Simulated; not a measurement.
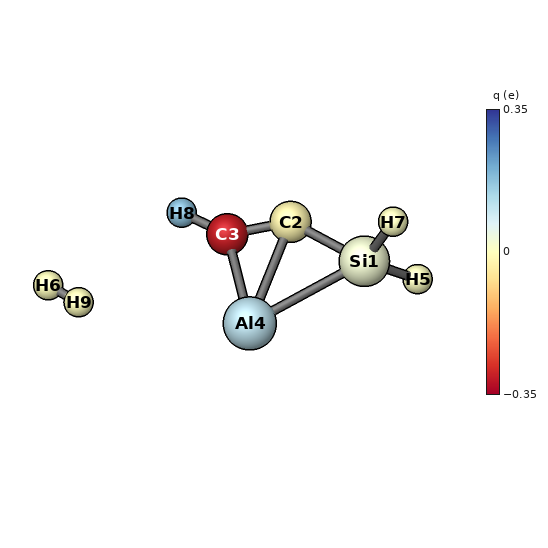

Atoms are coloured by their Mulliken charges. Computed geometry: PBE0-D4/def2-TZVP optimisation. No frequency run is at hand to confirm it as a minimum. Method: RKS PBE0-D4/def2-TZVP.

### Which atom carries the highest charge (most positive or least negative)?

H8 (0.18 e).

### And the lowest?

C3 (−0.30 e).

List the Mulliken charges.

```tsv
atom	value (e)
Si1	0.03
C2	−0.02
C3	−0.30
Al4	0.11
H5	0.00
H6	0.00
H7	0.00
H8	0.18
H9	0.00
```

Mulliken values depend strongly on the basis set and can even reverse the polarity of a bond.

Cost: the PBE0-D4/def2-TZVP run behind this (9 atoms in its input) took 3.9 min on 2 threads of Intel Xeon Platinum 8259CL. The host was shared with other jobs. The program was a development build.
